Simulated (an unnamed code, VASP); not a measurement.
## Cross-check of Si (Si(110)) between VASP and the unnamed code

Wanted: the spread between two codes on one cell, functional and k mesh. Valence electrons are named where the data sets of a main pair hold unlike numbers.

Main program and level: unnamed code; plane waves, with VASP 6.6.1 beside it; band structure at PBE.

## 1. The structure

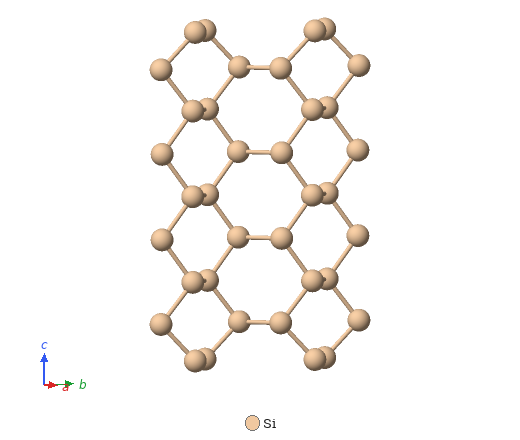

The starting structure, seen from the side, with the c axis up (silicon light orange). 1×2×1 cells are drawn.

The cell holds 18 atoms: 18 Si. Cell: a = 3.983 Å, b = 5.633 Å, c = 31.284 Å, α = 90.0°, β = 90.0°, γ = 90.0°. It derives from Si. As first built, before any earlier steps moved the atoms (in the runner's words): 9 layers, strained by +3 % in the plane. Vacuum lies along c.

## 2. VASP: band structure, PBE

A single point gives forces, pressure and levels at one fixed geometry, so differences don't come from the geometry; what else differs is listed under the comparison.

Lines of VASP's logs that name or quote its potential files are left out.

The input, INCAR:

```
SYSTEM = Si
PREC = Normal
ENCUT = 320
EDIFF = 1E-06
NELM = 120
ISMEAR = 0
SIGMA = 0.03
LREAL = Auto
ALGO = Fast
GGA = PE
NBANDS = 54
LORBIT = 11
LWAVE = .FALSE.
LCHARG = .TRUE.
KPAR = 2
IDIPOL = 3
LDIPOL = .TRUE.
DIPOL = 0.5 0.5 0.5
LVHAR = .TRUE.
LVACPOTAV = .TRUE.
NEDOS = 1500
```

The input, POSCAR:

```
Si
1.0
    3.9829552358      0.0000000000      0.0000000000
    0.0000000000      5.6327493128      0.0000000000
    0.0000000000      0.0000000000     31.2837958476
Si
18
Direct
    0.7500000000      0.3998191392      0.7346075461
    0.2500000000      0.6001808608      0.7346075461
    0.2500000000      0.8861938189      0.6818016418
    0.7500000000      0.1138061811      0.6818016418
    0.7500000000      0.3792470116      0.6222872559
    0.2500000000      0.6207529884      0.6222872559
    0.2500000000      0.8774862414      0.5610605798
    0.7500000000      0.1225137586      0.5610605798
    0.7500000000      0.3779440717      0.5000000000
    0.2500000000      0.6220559283      0.5000000000
    0.2500000000      0.8774862414      0.4389394202
    0.7500000000      0.1225137586      0.4389394202
    0.7500000000      0.3792470116      0.3777127441
    0.2500000000      0.6207529884      0.3777127441
    0.2500000000      0.8861938189      0.3181983582
    0.7500000000      0.1138061811      0.3181983582
    0.7500000000      0.3998191392      0.2653924539
    0.2500000000      0.6001808608      0.2653924539
```

The input, KPOINTS:

```
Automatic mesh
0
Gamma
6 4 1
0 0 0
```

The input, KPOINTS_OPT:

```
Line mode
14
Line-mode
Reciprocal
  0.00000000   0.00000000   0.00000000 GAMMA
  0.50000000   0.00000000   0.00000000 X

  0.50000000   0.00000000   0.00000000 X
  0.50000000   0.50000000   0.00000000 S

  0.50000000   0.50000000   0.00000000 S
  0.00000000   0.50000000   0.00000000 Y

  0.00000000   0.50000000   0.00000000 Y
  0.00000000   0.00000000   0.00000000 GAMMA

  0.00000000   0.00000000   0.00000000 GAMMA
  0.50000000   0.50000000   0.00000000 S
```

Potentials, in the order of the species: Si (PBE family, release 64).

On the command line:

```
mpirun -np 4 vasp_std
```

Numbers of over 12 decimals in the logs are rounded to 6 here.

The log of the run:

```text
[banner, memory and clock lines left out]
running    4 mpi-ranks, on    1 nodes
 distrk:  each k-point on    2 cores,    2 groups
 distr:  one band on    1 cores,    2 groups

 POSCAR found type information on POSCAR Si
 POSCAR found :  1 types and      18 ions
 LDA part: xc-table for (Slater+PW92), standard interpolation
 POSCAR, INCAR and KPOINTS ok, starting setup
 FFT: planning ... GRIDC
 FFT: planning ... GRID_SOFT
 FFT: planning ... GRID
 WAVECAR not read
 entering main loop
       N       E                     dE             d eps       ncg     rms          rms(c)
DAV:   1     0.219426550468E+03    0.21943E+03   -0.19116E+04  1296   0.694E+02
DAV:   2    -0.725079432261E+02   -0.29193E+03   -0.27959E+03  1740   0.151E+02
DAV:   3    -0.938991620664E+02   -0.21391E+02   -0.20976E+02  1594   0.399E+01
DAV:   4    -0.947238955026E+02   -0.82473E+00   -0.82095E+00  1920   0.900E+00
DAV:   5    -0.947532679484E+02   -0.29372E-01   -0.29357E-01  1866   0.162E+00    0.139E+01
RMM:   6    -0.934030443202E+02    0.13502E+01   -0.11190E+00  1375   0.224E+00    0.832E+00
RMM:   7    -0.928988450073E+02    0.50420E+00   -0.24247E+00  1545   0.347E+00    0.796E-01
RMM:   8    -0.928927554193E+02    0.60896E-02   -0.17931E-01  1532   0.147E+00    0.461E-01
RMM:   9    -0.928940735625E+02   -0.13181E-02   -0.50790E-02  1639   0.738E-01    0.269E-01
RMM:  10    -0.928967367115E+02   -0.26631E-02   -0.15117E-02  1777   0.364E-01    0.179E-01
RMM:  11    -0.928963669165E+02    0.36980E-03   -0.43538E-03  1512   0.207E-01    0.827E-02
RMM:  12    -0.928965507314E+02   -0.18381E-03   -0.16657E-03  1768   0.120E-01    0.660E-02
RMM:  13    -0.928967981447E+02   -0.24741E-03   -0.50383E-04  1669   0.628E-02    0.123E-02
RMM:  14    -0.928969837083E+02   -0.18556E-03   -0.27756E-04  1757   0.360E-02    0.220E-02
RMM:  15    -0.928971600133E+02   -0.17630E-03   -0.49037E-05  1636   0.202E-02    0.568E-03
RMM:  16    -0.928972371818E+02   -0.77169E-04   -0.31153E-05  1543   0.116E-02    0.824E-03
RMM:  17    -0.928972746786E+02   -0.37497E-04   -0.90832E-06  1422   0.742E-03    0.169E-03
RMM:  18    -0.928972827909E+02   -0.81123E-05   -0.29477E-06  1190   0.418E-03    0.235E-03
RMM:  19    -0.928972951755E+02   -0.12385E-04   -0.20194E-06  1116   0.282E-03    0.117E-03
RMM:  20    -0.928973036217E+02   -0.84463E-05   -0.33077E-07   885   0.173E-03    0.989E-04
RMM:  21    -0.928973168590E+02   -0.13237E-04   -0.55144E-07   845   0.145E-03    0.323E-04
RMM:  22    -0.928973195266E+02   -0.26676E-05   -0.12412E-07   578   0.103E-03    0.209E-04
RMM:  23    -0.928973207492E+02   -0.12226E-05   -0.70260E-08   494   0.890E-04    0.525E-05
RMM:  24    -0.928973208964E+02   -0.14719E-06   -0.22458E-08   399   0.812E-04
|                                                                             |
|           W    W    AA    RRRRR   N    N  II  N    N   GGGG   !!!           |
|           W    W   A  A   R    R  NN   N  II  NN   N  G    G  !!!           |
|           W    W  A    A  R    R  N N  N  II  N N  N  G       !!!           |
|           W WW W  AAAAAA  RRRRR   N  N N  II  N  N N  G  GGG   !            |
|           WW  WW  A    A  R   R   N   NN  II  N   NN  G    G                |
|           W    W  A    A  R    R  N    N  II  N    N   GGGG   !!!           |
|                                                                             |
|     Did not find any points to average over, which means that no vacuum     |
|     field-free region was found. Please increase the size of  your cell     |
|     in the dimension of the dipole correction to obtain accurate            |
|     workfunction values.                                                    |
|                                                                             |

   1 F= -.92897321E+02 E0= -.92896550E+02  d E =-.154094E-02
 Start KPOINTS_OPT (optional k-point list driver)
k-point batch [1-12\70]
       N       E                     dE             ncg
DAV:   1    -0.823416294676E+01   -0.67572E+04     1296
DAV:   2    -0.338691694706E+04   -0.33787E+04     1660
DAV:   3    -0.364735002596E+04   -0.26043E+03     1560
DAV:   4    -0.365714915614E+04   -0.97991E+01     1856
DAV:   5    -0.365747400117E+04   -0.32485E+00     1816
DAV:   6    -0.365748724393E+04   -0.13243E-01     1944
DAV:   7    -0.365748771699E+04   -0.47306E-03     1816
DAV:   8    -0.365748774826E+04   -0.31271E-04     1688
DAV:   9    -0.365748775026E+04   -0.19992E-05     1304
DAV:  10    -0.365748775039E+04   -0.13928E-06     1056
[...]
k-point batch [61-70\70]
       N       E                     dE             ncg
DAV:   1     0.924895135105E+02   -0.12027E+05     1080
DAV:   2    -0.269537416924E+04   -0.27879E+04     1460
DAV:   3    -0.289414653736E+04   -0.19877E+03     1298
DAV:   4    -0.290102537700E+04   -0.68788E+01     1592
DAV:   5    -0.290124156966E+04   -0.21619E+00     1536
DAV:   6    -0.290125053183E+04   -0.89622E-02     1616
DAV:   7    -0.290125098993E+04   -0.45810E-03     1552
DAV:   8    -0.290125101991E+04   -0.29984E-04     1392
DAV:   9    -0.290125102156E+04   -0.16504E-05     1104
DAV:  10    -0.290125102167E+04   -0.10437E-06      968
```

Parts of OUTCAR (step 2):

```text
ion  position               nearest neighbor table
   1  0.750  0.400  0.735-   2 2.29   2 2.29   4 2.31
   2  0.250  0.600  0.735-   1 2.29   1 2.29   3 2.31
   3  0.250  0.886  0.682-   2 2.31   4 2.37   4 2.37   6 2.39
   4  0.750  0.114  0.682-   1 2.31   3 2.37   3 2.37   5 2.39
   5  0.750  0.379  0.622-   4 2.39   8 2.40   6 2.41   6 2.41
   6  0.250  0.621  0.622-   3 2.39   7 2.40   5 2.41   5 2.41
   7  0.250  0.877  0.561-  10 2.39   6 2.40   8 2.42   8 2.42
   8  0.750  0.123  0.561-   9 2.39   5 2.40   7 2.42   7 2.42
   9  0.750  0.378  0.500-   8 2.39  12 2.39  10 2.42  10 2.42
  10  0.250  0.622  0.500-   7 2.39  11 2.39   9 2.42   9 2.42
  11  0.250  0.877  0.439-  10 2.39  14 2.40  12 2.42  12 2.42
  12  0.750  0.123  0.439-   9 2.39  13 2.40  11 2.42  11 2.42
  13  0.750  0.379  0.378-  16 2.39  12 2.40  14 2.41  14 2.41
  14  0.250  0.621  0.378-  15 2.39  11 2.40  13 2.41  13 2.41
  15  0.250  0.886  0.318-  18 2.31  16 2.37  16 2.37  14 2.39
  16  0.750  0.114  0.318-  17 2.31  15 2.37  15 2.37  13 2.39
  17  0.750  0.400  0.265-  18 2.29  18 2.29  16 2.31
  18  0.250  0.600  0.265-  17 2.29  17 2.29  15 2.31

  LATTYP: Found a simple orthorhombic cell.
 ALAT       =     3.9829552358
 B/A-ratio  =     1.4142135624
 C/A-ratio  =     7.8544181382

 Subroutine GETGRP returns: Found  8 space group operations
 (whereof  4 operations were pure point group operations)

The static configuration has the point symmetry C_2h.
 The point group associated with its full space group is D_2h.

 Found     12 irreducible k-points:

   k-points           NKPTS =     12   k-points in BZ     NKDIM =     12   number of bands    NBANDS=     54

   dimension x,y,z NGX =    18 NGY =   28 NGZ =  140
   dimension x,y,z NGXF=    36 NGYF=   56 NGZF=  280

   ENCUT  =  320.0 eV  23.52 Ry    4.85 a.u.   5.81  8.22 45.63*2*pi/ulx,y,z

   NELECT =      72.0000    total number of electrons

 k-points in reciprocal lattice and weights: Automatic mesh
   0.00000000  0.00000000  0.00000000       0.042
   0.16666667  0.00000000  0.00000000       0.083
   0.33333333  0.00000000  0.00000000       0.083
   0.50000000  0.00000000  0.00000000       0.042
   0.00000000  0.25000000  0.00000000       0.083
   0.16666667  0.25000000  0.00000000       0.167
   0.33333333  0.25000000  0.00000000       0.167
   0.50000000  0.25000000  0.00000000       0.083
   0.00000000  0.50000000  0.00000000       0.042
   0.16666667  0.50000000  0.00000000       0.083
   0.33333333  0.50000000  0.00000000       0.083
   0.50000000  0.50000000  0.00000000       0.042

 dipolmoment           0.000000      0.000000      0.000000 electrons x Angstroem

 average (electrostatic) potential at core
       1 -88.4363       2 -88.4363       3 -88.5831       4 -88.5831       5 -88.6688
       6 -88.6688       7 -88.7006       8 -88.7006       9 -88.6855      10 -88.6855
      11 -88.7006      12 -88.7006      13 -88.6688      14 -88.6688      15 -88.5831
      16 -88.5831      17 -88.4363      18 -88.4363

 E-fermi :   0.8024

 k-point     1 :       0.0000    0.0000    0.0000
  band No.  band energies     occupation
    ...
     32      -0.1685      2.00000
     33       0.0845      2.00000
     34       0.2778      2.00000
     35       0.7531      1.98004
     36       0.7721      1.84745
     37       1.1030      0.00000
     38       1.2266      0.00000
     39       1.6339      0.00000
     40       1.9076      0.00000
     41       2.1948      0.00000
    ...

 k-point     2 :       0.1667    0.0000    0.0000
  band No.  band energies     occupation
    ...
     32      -0.9018      2.00000
     33      -0.6308      2.00000
     34      -0.2368      2.00000
     35       0.2770      2.00000
     36       0.3522      2.00000
     37       1.8790      0.00000
     38       2.1992      0.00000
     39       2.2477      0.00000
     40       2.4048      0.00000
     41       2.7543      0.00000
    ...

 k-point     3 :       0.3333    0.0000    0.0000
  band No.  band energies     occupation
    ...
     32      -1.4163      2.00000
     33      -1.2628      2.00000
     34      -0.4787      2.00000
     35      -0.0096      2.00000
     36       0.1649      2.00000
     37       1.3896      0.00000
     38       1.4866      0.00000
     39       1.6269      0.00000
     40       1.7511      0.00000
     41       2.2328      0.00000
    ...

  Total      -11.1151836     -2.7205710     -0.9076839      0.0000000      0.0000000      0.0000000
  in kB      -25.3735907     -6.2104827     -2.0720486      0.0000000      0.0000000      0.0000000
  external PRESSURE =     -11.2187073 kB  Pullay stress =       0.0000000 kB

  energy-cutoff  :      320.00
  volume of cell :      701.85
      direct lattice vectors                 reciprocal lattice vectors
     3.982955236  0.000000000  0.000000000     0.251069857  0.000000000  0.000000000
     0.000000000  5.632749313  0.000000000     0.000000000  0.177533198  0.000000000
     0.000000000  0.000000000 31.283795848     0.000000000  0.000000000  0.031965430

 POSITION                                       TOTAL-FORCE (eV/Angst)
 -----------------------------------------------------------------------------------
      2.98722      2.25208     22.98131         0.000000      0.004773     -0.024771
      0.99574      3.38067     22.98131         0.000000     -0.004773     -0.024771
      0.99574      4.99171     21.32934         0.000000      0.009548      0.005629
      2.98722      0.64104     21.32934         0.000000     -0.009548      0.005629
      2.98722      2.13620     19.46751         0.000000      0.002835     -0.003680
      0.99574      3.49655     19.46751         0.000000     -0.002835     -0.003680
      0.99574      4.94266     17.55210        -0.000000      0.005278     -0.005261
      2.98722      0.69009     17.55210         0.000000     -0.005278     -0.005261
      2.98722      2.12886     15.64190         0.000000     -0.008738      0.000000
      0.99574      3.50389     15.64190         0.000000      0.008738     -0.000000
      0.99574      4.94266     13.73169         0.000000      0.005278      0.005261
      2.98722      0.69009     13.73169         0.000000     -0.005278      0.005261
      2.98722      2.13620     11.81629         0.000000      0.002835      0.003680
      0.99574      3.49655     11.81629         0.000000     -0.002835      0.003680
      0.99574      4.99171      9.95445        -0.000000      0.009548     -0.005629
      2.98722      0.64104      9.95445         0.000000     -0.009548     -0.005629
      2.98722      2.25208      8.30248        -0.000000      0.004773      0.024771
      0.99574      3.38067      8.30248         0.000000     -0.004773      0.024771
 -----------------------------------------------------------------------------------
    total drift:                               -0.000000     -0.000000     -0.000000

  FREE ENERGIE OF THE ION-ELECTRON SYSTEM (eV)
  ---------------------------------------------------
  free  energy   TOTEN  =       -92.8973208964 eV

  energy  without entropy=      -92.8957799559  energy(sigma->0) =      -92.89655043

 vacuum level on the upper side and lower side of the slab         5.574         5.574

 total charge
# of ion       s       p       d       tot
------------------------------------------
    1        0.774   0.896   0.000   1.670
    2        0.774   0.896   0.000   1.670
    3        0.761   0.911   0.000   1.672
    4        0.761   0.911   0.000   1.672
    5        0.758   0.892   0.000   1.650
    6        0.758   0.892   0.000   1.650
    7        0.755   0.892   0.000   1.647
    8        0.755   0.892   0.000   1.647
    9        0.753   0.897   0.000   1.650
   10        0.753   0.897   0.000   1.650
   11        0.755   0.892   0.000   1.647
   12        0.755   0.892   0.000   1.647
   13        0.758   0.892   0.000   1.650
   14        0.758   0.892   0.000   1.650
   15        0.761   0.911   0.000   1.672
   16        0.761   0.911   0.000   1.672
   17        0.774   0.896   0.000   1.670
   18        0.774   0.896   0.000   1.670
--------------------------------------------------
tot         13.698  16.155   0.000  29.852

[... 3 further parts left out ...]
```

[end of part 1 of 2]

[Lines on the potential files, build, host, timing and source positions are cut from VASP's logs without a mark.]

[Logs are printed without paths, hosts, clocks, repeated set-up lines and the standing remarks that a program may print on its own settings, such as how far it seeks lower states.]

[Hosts, paths, dates, database ids (printed as entryN), source tags and the programs' standing remarks are cut or masked in the printed files.]
